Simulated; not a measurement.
Molecular dynamics, with input and output: TaNH4Cl3OF (part 1 of 3)

System: TaNH4Cl3OF.
Method: RHF/def2-SVP.

It belongs to a series of runs on one base structure; here: dynamics from the highest image of the converged band. Figures and captions count atoms from 1; the log counts them from 0 in places.

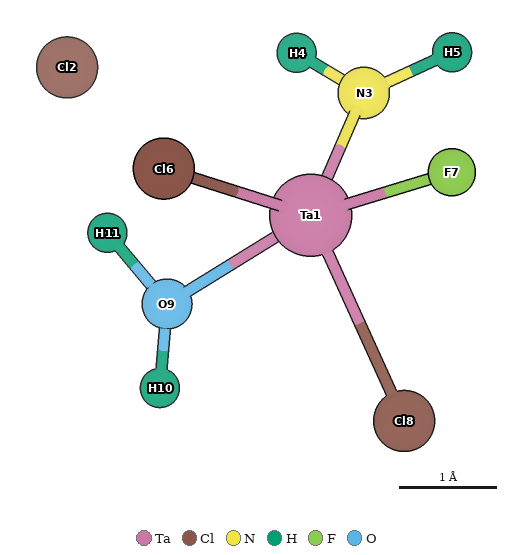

The starting structure (ball-and-stick view, seen at a tilt; atoms are numbered from 1 in the order of the input). Sticks mark near contacts. Bond lengths as drawn: Cl–Ta 2.31 to 2.34 Å, F–Ta 1.86 Å, H–N 1.01 to 1.02 Å, H–O 0.95 to 1.04 Å, N–Ta 1.91 Å and O–Ta 2.11 Å.

Input
```yaml
crystal:
  periodic: [false, false, false]
  atoms:
    - { symbol: Ta, position_ang: [-0.38666, -0.174052, -0.05414] }
    - { symbol: Cl, position_ang: [3.03527, -0.639666, 0.179685] }
    - { symbol: "N", position_ang: [0.390989, 0.069119, 1.671431] }
    - { symbol: H, position_ang: [1.376023, -0.134013, 1.809662] }
    - { symbol: H, position_ang: [-0.052756, 0.529721, 2.44909] }
    - { symbol: Cl, position_ang: [0.339399, 0.934456, -1.944133] }
    - { symbol: F, position_ang: [-1.675642, 1.107177, 0.325436] }
    - { symbol: Cl, position_ang: [-2.142734, -1.725644, -0.137033] }
    - { symbol: O, position_ang: [0.728044, -1.900812, -0.545319] }
    - { symbol: H, position_ang: [0.47993, -2.807033, -0.678993] }
    - { symbol: H, position_ang: [1.738336, -1.714051, -0.375985] }
basis:
  gaussian: { orbitals: def2-SVP }
hamiltonian:
  xc: hf
md:
  timestep: 0.5
  n_steps: 200
  ensemble: nve
  temperature: 100.0
  initial_velocities: maxwell_boltzmann
  seed: 6251
```

Run as:
```bash
dft run input.yaml --threads 4 --pin off --max-ram 5120MiB --backend cpu --events-out ev --progress --plain --runs-dir out
```

Output
```
Engine: dft, aarch64-unknown-linux-gnu
Functional definition: HF
  exchange = exact_x
  correlation = 0
1526 factors; integrals over basis functions are off by at most 2.3e-4 eV
mean field evaluation 1: about -45315.4438 eV, gradient 5.9e1 eV
mean field evaluation 2: about -45315.6370 eV, gradient 5.9e1 eV
mean field evaluation 4: about -45323.1647 eV, gradient 5.2e0 eV
mean field evaluation 8: about -45323.2697 eV, gradient 6.5e-1 eV
mean field -45323.27125899 eV, -1665.5994975512 hartree, gradient 2.4e-5 eV, S^2 0.000000; 0 other end points of the search recorded, 0 dependent functions left out
the calculation of the forces begins
reference -45323.27125899 eV, -1665.5994975512 hartree; 46, 46 occupied and 102, 102 virtual orbitals, 1526 factors
md step     0: t =     0.00 fs  T =   100.0 K  F+E_penalty+E_count = -45323.27125899 eV  E_kin = 0.116334 eV  conserved = -45323.15492499 eV  (43 SCF iters)
these checks for a lower state are left out or cut short: starts, cluster_reference, orbital_swaps, neighbouring_geometries, increment
1526 factors; integrals over basis functions are off by at most 2.3e-4 eV
mean field evaluation 16: about -45322.9358 eV, gradient 2.2e0 eV
mean field -45323.26709452 eV, -1665.5993445097 hartree, gradient 1.7e-5 eV, S^2 0.000000; 0 other end points of the search recorded, 0 dependent functions left out
the calculation of the forces begins
reference -45323.26709452 eV, -1665.5993445097 hartree; 46, 46 occupied and 102, 102 virtual orbitals, 1526 factors
md step     1: t =     0.50 fs  T =    96.5 K  F+E_penalty+E_count = -45323.26709452 eV  E_kin = 0.112279 eV  conserved = -45323.15481562 eV  (44 SCF iters)
[... from here on the SCF iterations and repeated set-up lines of each step are left out, up to the last step ...]
md step     2: t =     1.00 fs  T =    88.3 K  F+E_penalty+E_count = -45323.25721763 eV  E_kin = 0.102743 eV  conserved = -45323.15447484 eV  (44 SCF iters)
md step     3: t =     1.50 fs  T =    79.8 K  F+E_penalty+E_count = -45323.24694440 eV  E_kin = 0.092836 eV  conserved = -45323.15410822 eV  (44 SCF iters)
md step     4: t =     2.00 fs  T =    75.6 K  F+E_penalty+E_count = -45323.24187604 eV  E_kin = 0.087901 eV  conserved = -45323.15397552 eV  (44 SCF iters)
md step     5: t =     2.50 fs  T =    77.2 K  F+E_penalty+E_count = -45323.24402852 eV  E_kin = 0.089857 eV  conserved = -45323.15417173 eV  (43 SCF iters)
md step     6: t =     3.00 fs  T =    82.4 K  F+E_penalty+E_count = -45323.25043144 eV  E_kin = 0.095891 eV  conserved = -45323.15454080 eV  (43 SCF iters)
md step     7: t =     3.50 fs  T =    86.5 K  F+E_penalty+E_count = -45323.25542257 eV  E_kin = 0.100600 eV  conserved = -45323.15482265 eV  (43 SCF iters)
md step     8: t =     4.00 fs  T =    85.7 K  F+E_penalty+E_count = -45323.25454880 eV  E_kin = 0.099688 eV  conserved = -45323.15486045 eV  (43 SCF iters)
md step     9: t =     4.50 fs  T =    79.4 K  F+E_penalty+E_count = -45323.24703840 eV  E_kin = 0.092367 eV  conserved = -45323.15467122 eV  (42 SCF iters)
md step    10: t =     5.00 fs  T =    69.9 K  F+E_penalty+E_count = -45323.23566710 eV  E_kin = 0.081285 eV  conserved = -45323.15438202 eV  (43 SCF iters)
md step    11: t =     5.50 fs  T =    60.8 K  F+E_penalty+E_count = -45323.22485887 eV  E_kin = 0.070722 eV  conserved = -45323.15413641 eV  (43 SCF iters)
md step    12: t =     6.00 fs  T =    55.4 K  F+E_penalty+E_count = -45323.21843080 eV  E_kin = 0.064395 eV  conserved = -45323.15403620 eV  (43 SCF iters)
md step    13: t =     6.50 fs  T =    54.9 K  F+E_penalty+E_count = -45323.21794812 eV  E_kin = 0.063829 eV  conserved = -45323.15411957 eV  (43 SCF iters)
md step    14: t =     7.00 fs  T =    58.2 K  F+E_penalty+E_count = -45323.22211251 eV  E_kin = 0.067760 eV  conserved = -45323.15435218 eV  (43 SCF iters)
md step    15: t =     7.50 fs  T =    62.5 K  F+E_penalty+E_count = -45323.22732654 eV  E_kin = 0.072696 eV  conserved = -45323.15463038 eV  (43 SCF iters)
md step    16: t =     8.00 fs  T =    64.1 K  F+E_penalty+E_count = -45323.22936495 eV  E_kin = 0.074560 eV  conserved = -45323.15480545 eV  (43 SCF iters)
md step    17: t =     8.50 fs  T =    61.0 K  F+E_penalty+E_count = -45323.22568927 eV  E_kin = 0.070936 eV  conserved = -45323.15475342 eV  (43 SCF iters)
md step    18: t =     9.00 fs  T =    54.0 K  F+E_penalty+E_count = -45323.21727872 eV  E_kin = 0.062803 eV  conserved = -45323.15447563 eV  (43 SCF iters)
md step    19: t =     9.50 fs  T =    46.7 K  F+E_penalty+E_count = -45323.20848731 eV  E_kin = 0.054341 eV  conserved = -45323.15414634 eV  (45 SCF iters)
md step    20: t =    10.00 fs  T =    43.3 K  F+E_penalty+E_count = -45323.20435115 eV  E_kin = 0.050344 eV  conserved = -45323.15400688 eV  (32 SCF iters)
md step    21: t =    10.50 fs  T =    45.4 K  F+E_penalty+E_count = -45323.20699453 eV  E_kin = 0.052836 eV  conserved = -45323.15415894 eV  (31 SCF iters)
md step    22: t =    11.00 fs  T =    51.3 K  F+E_penalty+E_count = -45323.21412671 eV  E_kin = 0.059654 eV  conserved = -45323.15447319 eV  (31 SCF iters)
md step    23: t =    11.50 fs  T =    56.9 K  F+E_penalty+E_count = -45323.22092917 eV  E_kin = 0.066209 eV  conserved = -45323.15471980 eV  (30 SCF iters)
md step    24: t =    12.00 fs  T =    59.1 K  F+E_penalty+E_count = -45323.22349278 eV  E_kin = 0.068733 eV  conserved = -45323.15475992 eV  (31 SCF iters)
md step    25: t =    12.50 fs  T =    57.1 K  F+E_penalty+E_count = -45323.22100779 eV  E_kin = 0.066398 eV  conserved = -45323.15461013 eV  (32 SCF iters)
md step    26: t =    13.00 fs  T =    52.7 K  F+E_penalty+E_count = -45323.21563466 eV  E_kin = 0.061254 eV  conserved = -45323.15438048 eV  (32 SCF iters)
md step    27: t =    13.50 fs  T =    48.7 K  F+E_penalty+E_count = -45323.21086435 eV  E_kin = 0.056674 eV  conserved = -45323.15419051 eV  (31 SCF iters)
md step    28: t =    14.00 fs  T =    47.7 K  F+E_penalty+E_count = -45323.20963623 eV  E_kin = 0.055514 eV  conserved = -45323.15412215 eV  (31 SCF iters)
md step    29: t =    14.50 fs  T =    50.5 K  F+E_penalty+E_count = -45323.21300742 eV  E_kin = 0.058803 eV  conserved = -45323.15420464 eV  (31 SCF iters)
md step    30: t =    15.00 fs  T =    56.1 K  F+E_penalty+E_count = -45323.21967881 eV  E_kin = 0.065270 eV  conserved = -45323.15440909 eV  (31 SCF iters)
md step    31: t =    15.50 fs  T =    61.8 K  F+E_penalty+E_count = -45323.22648341 eV  E_kin = 0.071837 eV  conserved = -45323.15464667 eV  (31 SCF iters)
md step    32: t =    16.00 fs  T =    64.5 K  F+E_penalty+E_count = -45323.22982522 eV  E_kin = 0.075038 eV  conserved = -45323.15478715 eV  (44 SCF iters)
md step    33: t =    16.50 fs  T =    62.7 K  F+E_penalty+E_count = -45323.22770453 eV  E_kin = 0.072983 eV  conserved = -45323.15472112 eV  (44 SCF iters)
md step    34: t =    17.00 fs  T =    57.5 K  F+E_penalty+E_count = -45323.22131834 eV  E_kin = 0.066863 eV  conserved = -45323.15445574 eV  (44 SCF iters)
md step    35: t =    17.50 fs  T =    52.1 K  F+E_penalty+E_count = -45323.21482586 eV  E_kin = 0.060665 eV  conserved = -45323.15416104 eV  (31 SCF iters)
md step    36: t =    18.00 fs  T =    50.4 K  F+E_penalty+E_count = -45323.21272085 eV  E_kin = 0.058654 eV  conserved = -45323.15406673 eV  (31 SCF iters)
md step    37: t =    18.50 fs  T =    53.4 K  F+E_penalty+E_count = -45323.21642486 eV  E_kin = 0.062167 eV  conserved = -45323.15425759 eV  (31 SCF iters)
md step    38: t =    19.00 fs  T =    58.9 K  F+E_penalty+E_count = -45323.22305316 eV  E_kin = 0.068467 eV  conserved = -45323.15458573 eV  (44 SCF iters)
md step    39: t =    19.50 fs  T =    62.6 K  F+E_penalty+E_count = -45323.22759044 eV  E_kin = 0.072781 eV  conserved = -45323.15480921 eV  (43 SCF iters)
md step    40: t =    20.00 fs  T =    61.6 K  F+E_penalty+E_count = -45323.22650312 eV  E_kin = 0.071709 eV  conserved = -45323.15479447 eV  (43 SCF iters)
md step    41: t =    20.50 fs  T =    56.1 K  F+E_penalty+E_count = -45323.21984045 eV  E_kin = 0.065259 eV  conserved = -45323.15458155 eV  (43 SCF iters)
md step    42: t =    21.00 fs  T =    48.5 K  F+E_penalty+E_count = -45323.21074576 eV  E_kin = 0.056436 eV  conserved = -45323.15430955 eV  (43 SCF iters)
md step    43: t =    21.50 fs  T =    42.3 K  F+E_penalty+E_count = -45323.20337591 eV  E_kin = 0.049261 eV  conserved = -45323.15411522 eV  (43 SCF iters)
md step    44: t =    22.00 fs  T =    40.1 K  F+E_penalty+E_count = -45323.20075330 eV  E_kin = 0.046676 eV  conserved = -45323.15407720 eV  (44 SCF iters)
md step    45: t =    22.50 fs  T =    42.4 K  F+E_penalty+E_count = -45323.20347993 eV  E_kin = 0.049275 eV  conserved = -45323.15420504 eV  (43 SCF iters)
md step    46: t =    23.00 fs  T =    47.4 K  F+E_penalty+E_count = -45323.20955984 eV  E_kin = 0.055114 eV  conserved = -45323.15444630 eV  (43 SCF iters)
md step    47: t =    23.50 fs  T =    52.1 K  F+E_penalty+E_count = -45323.21525010 eV  E_kin = 0.060554 eV  conserved = -45323.15469635 eV  (44 SCF iters)
md step    48: t =    24.00 fs  T =    53.2 K  F+E_penalty+E_count = -45323.21675040 eV  E_kin = 0.061929 eV  conserved = -45323.15482164 eV  (44 SCF iters)
md step    49: t =    24.50 fs  T =    49.5 K  F+E_penalty+E_count = -45323.21228925 eV  E_kin = 0.057570 eV  conserved = -45323.15471952 eV  (44 SCF iters)
md step    50: t =    25.00 fs  T =    42.3 K  F+E_penalty+E_count = -45323.20362546 eV  E_kin = 0.049217 eV  conserved = -45323.15440883 eV  (44 SCF iters)
md step    51: t =    25.50 fs  T =    35.7 K  F+E_penalty+E_count = -45323.19562814 eV  E_kin = 0.041555 eV  conserved = -45323.15407349 eV  (44 SCF iters)
md step    52: t =    26.00 fs  T =    33.9 K  F+E_penalty+E_count = -45323.19342134 eV  E_kin = 0.039462 eV  conserved = -45323.15395904 eV  (44 SCF iters)
md step    53: t =    26.50 fs  T =    38.3 K  F+E_penalty+E_count = -45323.19872713 eV  E_kin = 0.044564 eV  conserved = -45323.15416322 eV  (44 SCF iters)
md step    54: t =    27.00 fs  T =    46.3 K  F+E_penalty+E_count = -45323.20843966 eV  E_kin = 0.053902 eV  conserved = -45323.15453764 eV  (44 SCF iters)
md step    55: t =    27.50 fs  T =    53.3 K  F+E_penalty+E_count = -45323.21681802 eV  E_kin = 0.061997 eV  conserved = -45323.15482140 eV  (44 SCF iters)
md step    56: t =    28.00 fs  T =    55.5 K  F+E_penalty+E_count = -45323.21939525 eV  E_kin = 0.064544 eV  conserved = -45323.15485149 eV  (44 SCF iters)
md step    57: t =    28.50 fs  T =    52.3 K  F+E_penalty+E_count = -45323.21552922 eV  E_kin = 0.060884 eV  conserved = -45323.15464513 eV  (45 SCF iters)
md step    58: t =    29.00 fs  T =    46.4 K  F+E_penalty+E_count = -45323.20826114 eV  E_kin = 0.053922 eV  conserved = -45323.15433883 eV  (44 SCF iters)
md step    59: t =    29.50 fs  T =    41.4 K  F+E_penalty+E_count = -45323.20227325 eV  E_kin = 0.048184 eV  conserved = -45323.15408904 eV  (44 SCF iters)
md step    60: t =    30.00 fs  T =    40.8 K  F+E_penalty+E_count = -45323.20143944 eV  E_kin = 0.047434 eV  conserved = -45323.15400554 eV  (44 SCF iters)
md step    61: t =    30.50 fs  T =    45.5 K  F+E_penalty+E_count = -45323.20706162 eV  E_kin = 0.052938 eV  conserved = -45323.15412355 eV  (43 SCF iters)
md step    62: t =    31.00 fs  T =    54.1 K  F+E_penalty+E_count = -45323.21729931 eV  E_kin = 0.062902 eV  conserved = -45323.15439686 eV  (43 SCF iters)
md step    63: t =    31.50 fs  T =    62.9 K  F+E_penalty+E_count = -45323.22791767 eV  E_kin = 0.073210 eV  conserved = -45323.15470723 eV  (44 SCF iters)
md step    64: t =    32.00 fs  T =    68.2 K  F+E_penalty+E_count = -45323.23418734 eV  E_kin = 0.079292 eV  conserved = -45323.15489502 eV  (44 SCF iters)
md step    65: t =    32.50 fs  T =    67.5 K  F+E_penalty+E_count = -45323.23336576 eV  E_kin = 0.078532 eV  conserved = -45323.15483329 eV  (45 SCF iters)
md step    66: t =    33.00 fs  T =    61.9 K  F+E_penalty+E_count = -45323.22658268 eV  E_kin = 0.072056 eV  conserved = -45323.15452626 eV  (44 SCF iters)
md step    67: t =    33.50 fs  T =    55.4 K  F+E_penalty+E_count = -45323.21865294 eV  E_kin = 0.064496 eV  conserved = -45323.15415743 eV  (44 SCF iters)
md step    68: t =    34.00 fs  T =    52.6 K  F+E_penalty+E_count = -45323.21522735 eV  E_kin = 0.061241 eV  conserved = -45323.15398675 eV  (31 SCF iters)
md step    69: t =    34.50 fs  T =    55.7 K  F+E_penalty+E_count = -45323.21890698 eV  E_kin = 0.064770 eV  conserved = -45323.15413670 eV  (32 SCF iters)
md step    70: t =    35.00 fs  T =    62.7 K  F+E_penalty+E_count = -45323.22743169 eV  E_kin = 0.072949 eV  conserved = -45323.15448283 eV  (43 SCF iters)
md step    71: t =    35.50 fs  T =    69.4 K  F+E_penalty+E_count = -45323.23550116 eV  E_kin = 0.080725 eV  conserved = -45323.15477607 eV  (43 SCF iters)
md step    72: t =    36.00 fs  T =    71.9 K  F+E_penalty+E_count = -45323.23849883 eV  E_kin = 0.083650 eV  conserved = -45323.15484870 eV  (43 SCF iters)
md step    73: t =    36.50 fs  T =    69.1 K  F+E_penalty+E_count = -45323.23511781 eV  E_kin = 0.080419 eV  conserved = -45323.15469910 eV  (43 SCF iters)
md step    74: t =    37.00 fs  T =    62.8 K  F+E_penalty+E_count = -45323.22751779 eV  E_kin = 0.073080 eV  conserved = -45323.15443748 eV  (43 SCF iters)
md step    75: t =    37.50 fs  T =    56.3 K  F+E_penalty+E_count = -45323.21969436 eV  E_kin = 0.065498 eV  conserved = -45323.15419683 eV  (43 SCF iters)
md step    76: t =    38.00 fs  T =    52.7 K  F+E_penalty+E_count = -45323.21539073 eV  E_kin = 0.061313 eV  conserved = -45323.15407795 eV  (43 SCF iters)
md step    77: t =    38.50 fs  T =    53.6 K  F+E_penalty+E_count = -45323.21646562 eV  E_kin = 0.062337 eV  conserved = -45323.15412853 eV  (31 SCF iters)
md step    78: t =    39.00 fs  T =    58.3 K  F+E_penalty+E_count = -45323.22212158 eV  E_kin = 0.067789 eV  conserved = -45323.15433291 eV  (43 SCF iters)
md step    79: t =    39.50 fs  T =    64.1 K  F+E_penalty+E_count = -45323.22918256 eV  E_kin = 0.074577 eV  conserved = -45323.15460522 eV  (43 SCF iters)
md step    80: t =    40.00 fs  T =    67.6 K  F+E_penalty+E_count = -45323.23349065 eV  E_kin = 0.078687 eV  conserved = -45323.15480391 eV  (43 SCF iters)
md step    81: t =    40.50 fs  T =    66.5 K  F+E_penalty+E_count = -45323.23211837 eV  E_kin = 0.077324 eV  conserved = -45323.15479395 eV  (43 SCF iters)
md step    82: t =    41.00 fs  T =    60.9 K  F+E_penalty+E_count = -45323.22537833 eV  E_kin = 0.070828 eV  conserved = -45323.15454999 eV  (44 SCF iters)
md step    83: t =    41.50 fs  T =    54.0 K  F+E_penalty+E_count = -45323.21709166 eV  E_kin = 0.062871 eV  conserved = -45323.15422101 eV  (44 SCF iters)
md step    84: t =    42.00 fs  T =    50.1 K  F+E_penalty+E_count = -45323.21227408 eV  E_kin = 0.058227 eV  conserved = -45323.15404745 eV  (44 SCF iters)
md step    85: t =    42.50 fs  T =    51.1 K  F+E_penalty+E_count = -45323.21355444 eV  E_kin = 0.059396 eV  conserved = -45323.15415805 eV  (44 SCF iters)
md step    86: t =    43.00 fs  T =    55.7 K  F+E_penalty+E_count = -45323.21928078 eV  E_kin = 0.064830 eV  conserved = -45323.15445108 eV  (44 SCF iters)
md step    87: t =    43.50 fs  T =    60.4 K  F+E_penalty+E_count = -45323.22499782 eV  E_kin = 0.070298 eV  conserved = -45323.15469966 eV  (45 SCF iters)
md step    88: t =    44.00 fs  T =    61.9 K  F+E_penalty+E_count = -45323.22681561 eV  E_kin = 0.072066 eV  conserved = -45323.15474947 eV  (44 SCF iters)
```

The run behind this (11 atoms in its input) took 7.7 min of wall time on 4 threads of Arm Neoverse V1, with a peak memory of 0.46 GiB. The host was shared, and the program was a development build.
